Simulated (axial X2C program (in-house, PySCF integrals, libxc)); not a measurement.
# AtNa⁻: relativistic diatomic calculation

- system: AtNa⁻, single determinant with Ω = 1/2.
- method: PBE0, two-component X2C with atomic mean-field Coulomb and Gaunt terms, At dyall-acv3z, Na dyall-av3z (cores contracted) (axial X2C program (in-house, PySCF integrals, libxc))

## The input
```
{"zs": [85, 11], "q": -1, "bas": ["dyall-acv3z", "dyall-av3z"], "levels": ["PBE0", "HF", "PBE"], "cc": true, "r0": 3.02, "thr": -1.0, "nmax": 90, "npts": 10, "nst": 2, "ntry": 6}
```

The line is the task of a batch: nuclear charges, charge, bases, the levels to run, a first guess of the distance and further settings. This report covers PBE0 with spin-orbit coupling. The log is that of the reference distance 3.043 Å.

Launched within a batch (the task file carries these settings):
```bash
python <driver script> task.json out
```

## The program's output
```
two-component X2C + atomic mean field  PBE0
basis functions 240  fitting functions 1281  grid points 5087
iter        total energy     max residual
   1     -23047.085610353     1.10e+01
   2     -23047.218952597     7.26e-02
   3     -23047.219015393     9.17e-03
   4     -23047.219085863     8.65e-03
   5     -23047.219087240     1.23e-03
   6     -23047.219087926     8.86e-04
   7     -23047.219087962     1.44e-04
   8     -23047.219087981     3.62e-04
   9     -23047.219087983     1.03e-05
converged
one-electron -31779.01746586  Coulomb 9027.87028114  exact exchange -107.24626169  xc functional -328.43631574  nuclear repulsion 162.59634972  atomic mean-field constant -22.98567556
```

## The points of the curve

| R (Å) | E (hartree) | dipole (D; origin at the first atom, positive when the second is positive) | highest filled (eV) | lowest empty (eV) |
| --- | --- | --- | --- | --- |
| 2.769 | −23047.215957 | −9.98 | 0.31 | 1.41 |
| 2.860 | −23047.217937 | −9.75 | 0.27 | 1.41 |
| 2.952 | −23047.218872 | −9.51 | 0.24 | 1.41 |
| 3.043 | −23047.219088 | −9.26 | 0.20 | 1.40 |
| 3.150 | −23047.218694 | −8.97 | 0.15 | 1.40 |
| 3.256 | −23047.217773 | −8.68 | 0.10 | 1.40 |

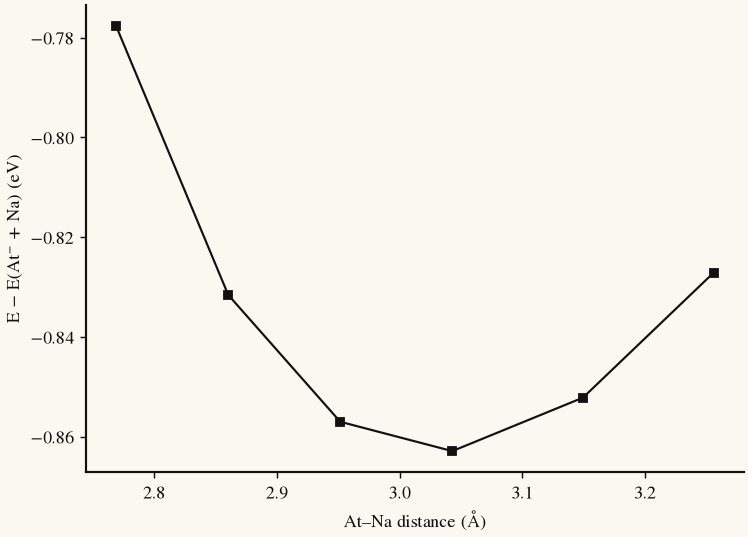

Energy at 6 bond lengths, for one set of occupations held fixed; the line joins the points. A polynomial of degree 4 through 6 points gives rₑ = 3.031 Å, ωₑ = 151.0 cm⁻¹, ωₑxₑ = −0.060 cm⁻¹ and Bₑ = 0.08855 cm⁻¹. The minimum lies 0.86 eV below At⁻ + Na, each computed as one determinant at the same level.

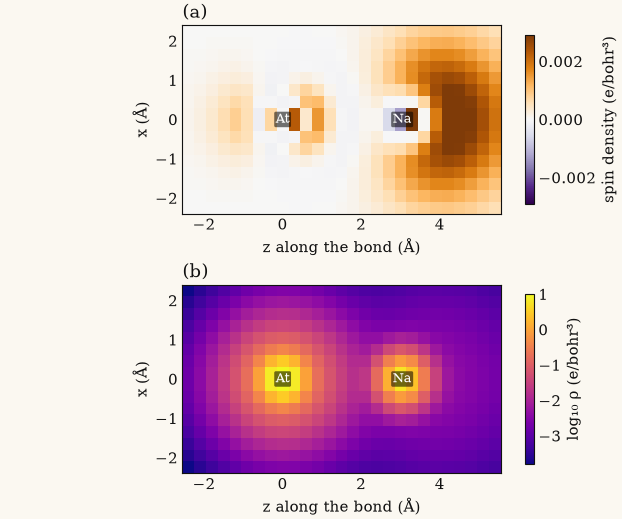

(a) spin density; (b) electron density on a logarithmic scale, in a plane that holds the axis, at 3.04 Å, on points 0.3 Å apart (one half computed, the other mirrored); the structure near the nuclei is finer than these points.

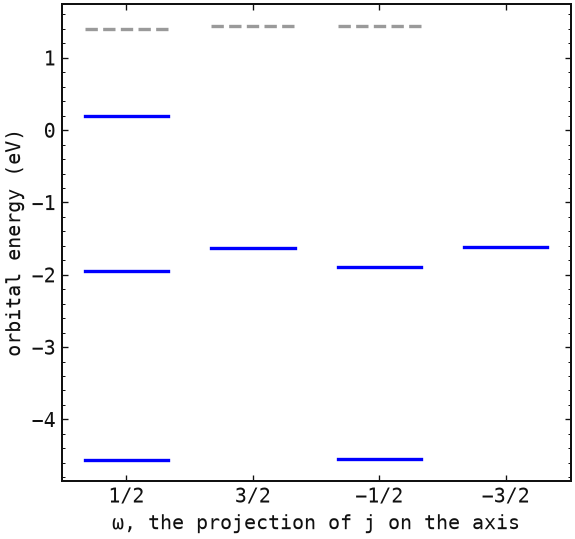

Orbital energies near the frontier at 3.04 Å, filled (solid) and empty (dashed). The highest filled spinor (1/2; 64 % Na s, 25 % Na p) lies at 0.20 eV, the lowest empty one (1/2; 77 % Na p, 21 % Na s) at 1.40 eV. A filled level above zero is held only by the finite basis .

## Results in brief

- outcome: converged; a filled level lies above zero
- bond length rₑ: 3.031 Å
- ωₑ: 151.0 cm⁻¹
- energy at the minimum: −23047.21909 hartree
- depth below the fragments: 0.86 eV
- hardware: 1 thread of Arm Neoverse V1, 24 GiB of memory available, shared host
- wall time: 22 s
- peak memory: 0.69 GiB

## Notes

The highest filled level (PBE0, up to 0.31 eV) lies above zero. That is common for anions, where the functional's self-interaction leaves the outer electrons unbound; only the finite basis holds them, so such levels depend on it. Caveats: 6 of the 10 points asked for were kept.
